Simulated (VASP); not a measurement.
# Cu under a change of volume

How do stress and energy of Cu follow a change of volume?

Main program and level: VASP 6.6.1; r2SCAN; plane waves and PAW (Cu), in the first sound run; inputs show where later runs differ.

**1. The structure**

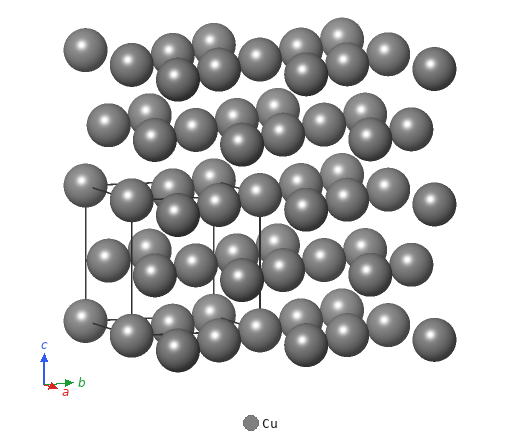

The cell as given, slightly off an axis (copper grey). 2×2×2 cells are drawn. This picture shows the conventional cell, with its axes. Some periodic images of atoms are drawn too.

**2. Relax the crystal, r2SCAN**

The series starts from the cell that this level prefers, so that zero strain is near zero stress.

This step took 2 runs in a row; the last is shown.

Level: r2SCAN; plane waves and PAW (Cu).

The input, INCAR:

```
SYSTEM = Cu
PREC = Accurate
ENCUT = 450
EDIFF = 1E-07
NELM = 120
ISMEAR = 1
SIGMA = 0.15
LREAL = .FALSE.
ALGO = Normal
METAGGA = R2SCAN
LASPH = .TRUE.
NBANDS = 11
LORBIT = 11
LWAVE = .FALSE.
LCHARG = .FALSE.
KPAR = 8
IBRION = 2
NSW = 40
ISIF = 3
EDIFFG = -0.005
POTIM = 0.4
```

The input, POSCAR:

```
Cu
1.0
    0.0000000000      1.7883977538      1.7883977538
    1.7883977538      0.0000000000      1.7883977538
    1.7883977538      1.7883977538      0.0000000000
Cu
1
Direct
    0.0000000000      0.0000000000      0.0000000000
```

The input, KPOINTS:

```
Automatic mesh
0
Gamma
28 28 28
0 0 0
```

PAW data sets: Cu (PBE family, release 64).

Command:

```console
$ mpirun -np 8 vasp_std
```

Log:

```text
[banner, memory and clock lines left out]
running    8 mpi-ranks, on    1 nodes
[...]
|                                                                             |
|           W    W    AA    RRRRR   N    N  II  N    N   GGGG   !!!           |
|           W    W   A  A   R    R  NN   N  II  NN   N  G    G  !!!           |
|           W    W  A    A  R    R  N N  N  II  N N  N  G       !!!           |
|           W WW W  AAAAAA  RRRRR   N  N N  II  N  N N  G  GGG   !            |
|           WW  WW  A    A  R   R   N   NN  II  N   NN  G    G                |
|           W    W  A    A  R    R  N    N  II  N    N   GGGG   !!!           |
|                                                                             |
|     For optimal performance we recommend to set                             |
|       NCORE = 2 up to number-of-cores-per-socket                            |
|     NCORE specifies how many cores store one orbital (NPAR=cpu/NCORE).      |
|     This setting can greatly improve the performance of VASP for DFT.       |
[...]
|     You enforced a specific xc type in the INCAR file but a different       |
|     [... a line on the potential file left out ...]
|     I HOPE YOU KNOW WHAT YOU ARE DOING!                                     |
|                                                                             |

 LDA part: xc-table for (None), standard interpolation
 POSCAR, INCAR and KPOINTS ok, starting setup
[...]
entering main loop
       N       E                     dE             d eps       ncg     rms          rms(c)
DAV:   1     0.305628344314E+02    0.30563E+02   -0.51466E+03 15011   0.154E+03
DAV:   2    -0.123105589378E+02   -0.42873E+02   -0.39768E+02 14017   0.198E+02
DAV:   3    -0.133613292214E+02   -0.10508E+01   -0.10459E+01 15730   0.388E+01
DAV:   4    -0.133688208189E+02   -0.74916E-02   -0.74907E-02 15145   0.285E+00
[...]
DAV:  14    -0.108268805765E+02    0.79672E-06   -0.77095E-07 14330   0.170E-02    0.601E-04
DAV:  15    -0.108268803989E+02    0.17753E-06   -0.10203E-08  8235   0.205E-03    0.233E-04
DAV:  16    -0.108268803380E+02    0.60959E-07   -0.75999E-09  7332   0.148E-03
   1 F= -.10826880E+02 E0= -.10827000E+02  d E =-.108269E+02
[...]
reached required accuracy - stopping structural energy minimisation
```

It took 92 s on 8 MPI ranks of AMD EPYC 7R43, shared host; peak memory 1.1 GiB.

The logs omit lines about the potential files and the build; timing stands in the text.

From OUTCAR (step 2):

```text
  Total       -0.0025113     -0.0025113     -0.0025113      0.0000000      0.0000000      0.0000000
  in kB       -0.3517059     -0.3517059     -0.3517059      0.0000000      0.0000000      0.0000000
  external PRESSURE =      -0.3517059 kB  Pullay stress =       0.0000000 kB

 POSITION                                       TOTAL-FORCE (eV/Angst)
 -----------------------------------------------------------------------------------
      0.00000      0.00000      0.00000         0.000000      0.000000     -0.000000
 -----------------------------------------------------------------------------------
    total drift:                                0.000000     -0.000000      0.000000

  FREE ENERGIE OF THE ION-ELECTRON SYSTEM (eV)
  ---------------------------------------------------
  free  energy   TOTEN  =       -10.8268803380 eV

  energy  without entropy=      -10.8272404290  energy(sigma->0) =      -10.82700037

 reached required accuracy - stopping structural energy minimisation

[... 3 further parts left out ...]
[key lines of the parts left out:]
E-fermi :   7.8088
```

Numbers from this step:

| Quantity | Value |
| --- | --- |
| energy(sigma→0) of the program | -10.8270 eV |
| stress, compression positive | xx, yy, zz -0.04, -0.04, -0.04 GPa |
| volume | 11.440 Å³ |
| ionic steps | 1 |

**3. Relax at fixed volume, r2SCAN**

One member in full: the volume is scaled by 1.04, and the cell is held.

Level: r2SCAN; plane waves and PAW (Cu).

Edit INCAR of step 2 so:

```diff
@@ -15,7 +15,8 @@
 LCHARG = .FALSE.
-KPAR = 8
+KPAR = 2
 IBRION = 2
 NSW = 40
-ISIF = 3
-EDIFFG = -0.005
+ISIF = 2
+EDIFFG = -0.004
 POTIM = 0.4
+MAXMIX = 40
```

The input, POSCAR:

```
Cu
1.0
    0.0000000000      1.8119320020      1.8119320020
    1.8119320020      0.0000000000      1.8119320020
    1.8119320020      1.8119320020      0.0000000000
Cu
1
Direct
    0.0000000000      0.0000000000      0.0000000000
```

KPOINTS is that of step 2.

Command:

```console
$ mpirun -np 2 vasp_std
```

Log:

```text
[banner, memory and clock lines left out]
running    2 mpi-ranks, on    1 nodes
[...]
[... a notice as in an earlier step ...]

 LDA part: xc-table for (None), standard interpolation
 POSCAR, INCAR and KPOINTS ok, starting setup
[...]
entering main loop
       N       E                     dE             d eps       ncg     rms          rms(c)
DAV:   1     0.300986721112E+02    0.30099E+02   -0.51601E+03 15053   0.153E+03
DAV:   2    -0.123351102962E+02   -0.42434E+02   -0.39244E+02 14000   0.196E+02
DAV:   3    -0.133752373494E+02   -0.10401E+01   -0.10351E+01 15722   0.385E+01
DAV:   4    -0.133828699851E+02   -0.76326E-02   -0.76316E-02 15223   0.284E+00
[...]
DAV:  14    -0.108204380591E+02    0.56809E-06   -0.61793E-07 13826   0.147E-02    0.115E-03
DAV:  15    -0.108204377735E+02    0.28562E-06   -0.59178E-08  7941   0.485E-03    0.291E-04
DAV:  16    -0.108204376990E+02    0.74540E-07   -0.11676E-08  7341   0.168E-03
   1 F= -.10820438E+02 E0= -.10820541E+02  d E =-.108204E+02
[...]
reached required accuracy - stopping structural energy minimisation
```

Wall time 4 min (2 MPI ranks); peak memory 0.27 GiB; 7.8 min of CPU time.

Parts of OUTCAR (step 3):

```text
  Total       -0.4416454     -0.4416454     -0.4416454      0.0000000     -0.0000000      0.0000000
  in kB      -59.4742042    -59.4742042    -59.4742042      0.0000000     -0.0000000      0.0000000
  external PRESSURE =     -59.4742042 kB  Pullay stress =       0.0000000 kB

 POSITION                                       TOTAL-FORCE (eV/Angst)
 -----------------------------------------------------------------------------------
      0.00000      0.00000      0.00000        -0.000000     -0.000000      0.000000
 -----------------------------------------------------------------------------------
    total drift:                                0.000000     -0.000000      0.000000

  FREE ENERGIE OF THE ION-ELECTRON SYSTEM (eV)
  ---------------------------------------------------
  free  energy   TOTEN  =       -10.8204376990 eV

  energy  without entropy=      -10.8207475414  energy(sigma->0) =      -10.82054098

[... 2 parts as in an earlier step ...]

[... 2 further parts left out ...]
[key lines of the parts left out:]
E-fermi :   7.3216
```

Numbers from this step:

| Property | Result |
| --- | --- |
| energy(sigma→0) of the program | -10.8205 eV |
| stress, compression positive | xx, yy, zz -5.95, -5.95, -5.95 GPa |
| ionic steps | 1 |

**4. All members**

The other members went through these steps as far as the tables show, with the same cutoff and, step by step, the same mesh; 9 runs are not shown. The session took 1.7 core hours (wall time by ranks) on a shared machine.

```csv
volume over the relaxed volume,volume (Å³/atom),pressure (GPa),energy above the unstrained row (meV/atom)
0.940,10.754,11.467,27.724
0.960,10.982,7.363,12.701
0.980,11.211,3.485,3.667
0.990,11.325,?,?
1,11.440,-0.035,0.000
1.010,11.554,-1.647,-0.010
1.020,11.669,-3.168,1.095
1.040,11.898,-5.947,6.459
1.060,12.126,-8.397,15.568
```

**5. A fit to the known rows**

Fitting a cubic to the 8 known rows (u: logarithm of the volume ratio) gives pressure = 783.5 u³ + 353.3 u² − 166.9 u − 0.01501 in GPa; the residuals are 0.017 GPa r.m.s.

For the withheld row, u = -0.01005, the fit gives 1.697 GPa.

**6. Checking the prediction**

The calculation gives 1.673 GPa, so the prediction is 0.024 GPa too high, within twice the residual of the fit.

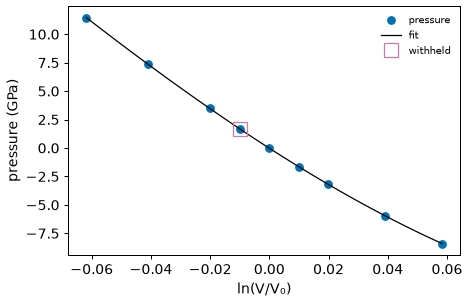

The rows, the fit and the withheld row.

A cubic of the pressure in ln(V/V₀) through all rows has the slope −B at V₀: B = 167 GPa, and its curvature gives B′ = 4.3.

**7. Outcome**

```yaml
error_of_the_predicted_pressure: 0.024 GPa
bulk_modulus: 167 GPa
```

**Reading.** The slope of the energy gives 0.83 GPa at the relaxed volume where the pressure column has -0.04 GPa, a mark of the finite basis or of the smearing. These are static values: temperature and zero-point motion are left out. In a metal the slopes also depend on mesh and smearing, which were held through the series.

[Lines on the potential files, build, host, timing and source positions are cut from VASP's logs without a mark.]

[Logs are printed without paths, hosts, clocks, repeated set-up lines and the standing remarks that a program may print on its own settings, such as how far it seeks lower states.]

[Hosts, paths, dates, database ids (printed as entryN), source tags and the programs' standing remarks are cut or masked in the printed files.]

[In band tables of VASP the shares of atoms and orbitals are scaled to a sum of 1 inside the atoms' spheres.]
